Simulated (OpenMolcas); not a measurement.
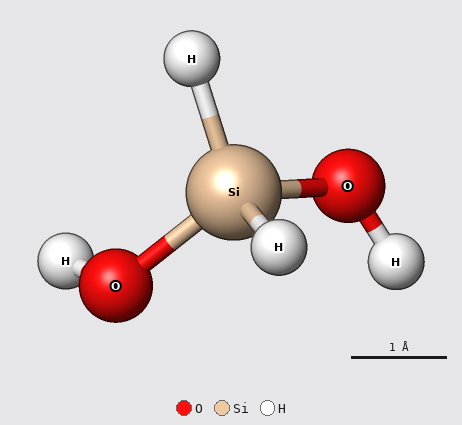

Figure 1. The structure as given in the input (ball-and-stick view, seen at a tilt). Bond lengths as drawn: H–O 0.96 Å, H–Si 1.48 Å and O–Si 1.64 Å.

# Excited-state calculation, with input and output: SiH4O2 (part 1 of 2)

The run: excited-state calculation of SiH4O2. Method and program: MC-PDFT (ftBLYP)/ANO-L-VTZP (OpenMolcas 26.06).

The geometry comes from this level: PBE0-D4/def2-TZVP.

Input file:
```
>>> EXPORT MOLCAS_PRINT=2

&GATEWAY
  Coord=coord.xyz
  Basis=ANO-L-VTZP
  Group=NoSym
  RICD

&SEWARD

&RASSCF
  FileOrb=$CurrDir/step2.RasOrb
  Spin=1
  Nactel=8 0 0
  Inactive=13
  Ras2=8
  CIRoot=2 2 1
  OrbListing=Nothing
  OrbAppear=Compact

&MCPDFT
  KSDFT=FT:BLYP
  Lambda=0.25
```

File coord.xyz:
```
7

O     -1.385150    -0.243860    -0.354380
Si     0.051410     0.422210     0.079240
O      1.274030    -0.668570     0.183160
H     -1.456660    -0.615580    -1.234790
H      0.526670     1.393040    -0.933360
H     -0.229300     1.048860     1.391580
H      1.219010    -1.336090     0.868560
```

Run on 1 thread of AMD EPYC (Zen 3), 128 GiB of memory available, shared host.

Run as:
```bash
export MOLCAS_MEM=1860
pymolcas step4.inp > step4.log
```

What the program printed:
```
--- Start Module: gateway ---

                                              &GATEWAY

                       available to each process: 1.9 GB of memory, 1 thread

++    Symmetry information:
      ---------------------

                    Character Table for C1

                             E
                    a        1  x, y, xy, Rz, z, xz, Ry, yz, Rx, I
--

++    Basis set information:
      ----------------------

      Basis set label: O.ANO-L...4S3P2D1F.

      Electronic valence basis set:
      ------------------
      Associated Effective Charge   8.000000 au
      Associated Actual Charge      8.000000 au
      Nuclear Model: Point charge

      Shell  nPrim  nBasis  Cartesian Spherical Contaminant
         s      14       4        X
         p       9       3        X
         d       4       2                 X
         f       3       1                 X

      Basis set label: SI.ANO-L...5S4P2D1F.

      Electronic valence basis set:
      ------------------
      Associated Effective Charge  14.000000 au
      Associated Actual Charge     14.000000 au
      Nuclear Model: Point charge

      Shell  nPrim  nBasis  Cartesian Spherical Contaminant
         s      17       5        X
         p      12       4        X
         d       5       2                 X
         f       4       1                 X

      Basis set label: O.ANO-L...4S3P2D1F.

      Electronic valence basis set:
      ------------------
      Associated Effective Charge   8.000000 au
      Associated Actual Charge      8.000000 au
      Nuclear Model: Point charge

      Shell  nPrim  nBasis  Cartesian Spherical Contaminant
         s      14       4        X
         p       9       3        X
         d       4       2                 X
         f       3       1                 X

      Basis set label: H.ANO-L...3S2P1D.

      Electronic valence basis set:
      ------------------
      Associated Effective Charge   1.000000 au
      Associated Actual Charge      1.000000 au
      Nuclear Model: Point charge

      Shell  nPrim  nBasis  Cartesian Spherical Contaminant
         s       8       3        X
         p       4       2        X
         d       3       1                 X
--

++    Molecular structure info:
      -------------------------

                    ************************************************
                    **** Cartesian Coordinates / bohr, angstrom ****
                    ************************************************

     Center  Label                x              y              z                     x              y              z
        1      O1              -2.617554      -0.460829      -0.669681             -1.385150      -0.243860      -0.354380
        2      SI2              0.097151       0.797861       0.149742              0.051410       0.422210       0.079240
        3      O3               2.407568      -1.263414       0.346122              1.274030      -0.668570       0.183160
        4      H4              -2.752688      -1.163278      -2.333415             -1.456660      -0.615580      -1.234790
        5      H5               0.995262       2.632464      -1.763795              0.526670       1.393040      -0.933360
        6      H6              -0.433314       1.982058       2.629705             -0.229300       1.048860       1.391580
        7      H7               2.303595      -2.524844       1.641341              1.219010      -1.336090       0.868560

                    ***************************************
                    *    InterNuclear Distances / bohr    *
                    ***************************************

               1 O1            2 SI2           3 O3            4 H4            5 H5            6 H6
    1 O1       0.000000
    2 SI2      3.102479        0.000000
    3 O3       5.189205        3.102491        0.000000
    4 H4       1.810996        4.258370        5.815341        0.000000
    5 H5       4.880367        2.798927        4.650185        5.364630        0.000000
    6 H6       4.650220        2.798916        4.880415        6.317056        4.665480        0.000000
    7 H7       5.815384        4.258360        1.810968        6.574081        6.317002        5.364672

               7 H7
    7 H7       0.000000

                    *******************************************
                    *    InterNuclear Distances / angstrom    *
                    *******************************************

               1 O1            2 SI2           3 O3            4 H4            5 H5            6 H6
    1 O1       0.000000
    2 SI2      1.641761        0.000000
    3 O3       2.746009        1.641767        0.000000
    4 H4       0.958338        2.253433        3.077346        0.000000
    5 H5       2.582579        1.481129        2.460772        2.838840        0.000000
    6 H6       2.460791        1.481123        2.582604        3.342842        2.468865        0.000000
    7 H7       3.077369        2.253427        0.958323        3.478854        3.342813        2.838862

               7 H7
    7 H7       0.000000

                    **************************************
                    *    Valence Bond Angles / degree    *
                    **************************************
                          Atom centers                 Phi
                      5 H5       2 SI2      6 H6       112.91
--

            Nuclear Potential Energy            120.47395195 au

--- Stop Module: gateway /rc=_RC_ALL_IS_WELL_ ---
--- Module gateway spent 1 second ---

--- Start Module: seward ---

                                              &SEWARD

                       available to each process: 1.9 GB of memory, 1 thread

               SEWARD will generate:
                  Multipole Moment integrals up to order  2
                  Kinetic Energy integrals
                  Nuclear Attraction integrals (point charge)
                  One-Electron Hamiltonian integrals
                  Velocity integrals
                  Orbital angular momentum around ( -0.0082  -0.0676  -0.0127 )
                  Velocity quadrupole around ( -0.0082  -0.0676  -0.0127 )
                  RI decomposed two-electron repulsion integrals stored Cholesky style
                   - acCD auxiliary basis
                   - CD Threshold:   1.00E-04

                   Integrals are discarded if absolute value <: 1.00E-14
                   Integral cutoff threshold is set to       <: 1.00E-16

            Nuclear Potential Energy            120.47395195 au

      Basis set specifications :
      Symmetry species         a
      Basis functions          150

--- Stop Module: seward /rc=_RC_ALL_IS_WELL_ ---
--- Module seward spent 5 seconds ---

--- Start Module: rasscf ---

                                              &RASSCF

                       available to each process: 1.9 GB of memory, 1 thread

      Header of the ONEINT file:
      --------------------------

      OrdInt status: non-squared

      Cartesian coordinates in angstrom:
      -----------------------------------------------------
      No.  Label        X            Y            Z
      -----------------------------------------------------
       1   O1        -1.38515000  -0.24386000  -0.35438000
       2   SI2        0.05141000   0.42221000   0.07924000
       3   O3         1.27403000  -0.66857000   0.18316000
       4   H4        -1.45666000  -0.61558000  -1.23479000
       5   H5         0.52667000   1.39304000  -0.93336000
       6   H6        -0.22930000   1.04886000   1.39158000
       7   H7         1.21901000  -1.33609000   0.86856000
      -----------------------------------------------------
      Nuclear repulsion energy =  120.47395195

++    Wave function specifications:
      -----------------------------

      Number of closed shell electrons          26
      Number of electrons in active shells       8
      Max number of holes in RAS1 space          0
      Max nr of electrons in RAS3 space          0
      Number of inactive orbitals               13
      Number of active orbitals                  8
      Number of secondary orbitals             129
      Spin quantum number                      0.0
      State symmetry                             1
--

++    Orbital specifications:
      -----------------------

      Symmetry species                           1
                                                 a
      Frozen orbitals                            0
      Inactive orbitals                         13
      Active orbitals                            8
      RAS1 orbitals                              0
      RAS2 orbitals                              8
      RAS3 orbitals                              0
      Secondary orbitals                       129
      Deleted orbitals                           0
      Number of basis functions                150
--

++    CI expansion specifications:
      ----------------------------

      Number of CSFs                          1764
      Number of spin combinations             2485
      Number of determinants                  4900
      Number of root(s) required                 2
      Root chosen for geometry opt.              2
      CI roots used                              1     2
      weights                                0.500 0.500
      highest root included in the CI            2
      max. size of the explicit Hamiltonian    200
--

++    Optimization specifications:
      ----------------------------

      RASSCF algorithm: LK RI/DF
      Maximum number of macro iterations       200
      Maximum number of SX iterations          100
      Threshold for RASSCF energy            1.000E-08
      Threshold for max MO rotation          1.000E-01
      Threshold for max BLB element          1.000E-04
      Level shift parameter                  5.000E-01
      Make Quasi-Newton update
--

      The MO-coefficients are taken from the file:
      step2.RasOrb
      Title: RASSCF average (pseudo-natural) orbitals

      Total molecular charge    0.00

      ************************************************************************************************************************
      *                                            Wave function control section                                             *
      ************************************************************************************************************************

                                         RASSCF iterations: Energy and convergence statistics
                                         ----------------------------------------------------

          iter iter root      energy       change     param      element    value   shift minimum  type update hh:mm:ss
 Nr of preliminary CI iterations:   5
        1   1    6    0  -441.11818374    0.00E+00   3.10E-04    9  17 1 -6.04E-05   0.22   0.00    SX    NO    0:00:02
        2   1    5    0  -441.11818379   -5.85E-08*  3.18E-04    9  17 1 -2.90E-05   0.22   0.00    SX    NO    0:00:01
        3   1    5    0  -441.11818381   -1.17E-08*  2.47E-04    9  17 1 -1.77E-05   0.22   0.00    SX    NO    0:00:01
        4   6    6    0  -441.11818466   -8.55E-07*  1.11E-04   17  81 1  2.99E-05   0.22   0.00    SX    NO    0:00:01
        5   3    5    0  -441.11818468   -1.76E-08*  3.19E-04   11  30 1 -1.43E-05   0.22   1.79    QN   YES    0:00:01
        6   4    6    0  -441.11818468   -6.53E-09   6.74E-05   17  83 1 -1.45E-05   0.22   0.66    QN   YES    0:00:01
      Convergence after  6 iterations
        7   1    6    0  -441.11818469   -3.87E-09   6.74E-05   13  17 1  4.77E-06   0.22   0.66    QN   YES    0:00:01

      ************************************************************************************************************************
                                                      Wave function printout:
                       occupation of active orbitals, and spin coupling of open shells (u,d: Spin up or down)
      ************************************************************************************************************************

      Note: transformation to natural orbitals
      has been made, which may change the order of the CSFs.

      printout of CI-coefficients larger than  0.05 for root  1
      energy=    -441.267605
      conf/sym  11111111     Coeff  Weight
             1  22220000  -0.98035 0.96109
             4  222u00d0  -0.05711 0.00326
            23  22200020   0.05450 0.00297
            90  20220200   0.05629 0.00317

      printout of CI-coefficients larger than  0.05 for root  2
      energy=    -440.968765
      conf/sym  11111111     Coeff  Weight
             2  222ud000   0.98115 0.96266
            21  2220u0d0  -0.07007 0.00491
            28  22ud2000  -0.05744 0.00330
           231  220ud002  -0.05194 0.00270
           275  202ud200  -0.05706 0.00326

      Natural orbitals and occupation numbers for root  1
      sym 1:   1.999902   1.980318   1.978120   1.979154   0.000134   0.019561   0.020529   0.022282

      Natural orbitals and occupation numbers for root  2
      sym 1:   1.995389   1.981233   1.982070   0.994055   1.002374   0.018706   0.008398   0.017774

      ************************************************************************************************************************
      *                                                    Final results                                                     *
      ************************************************************************************************************************

++    Final optimization conditions:
      ------------------------------
```

The OpenMolcas run behind this (7 atoms in its input) took 26 s of wall time on one thread of AMD EPYC 7R43 (Zen 3). The machine was shared with other jobs.
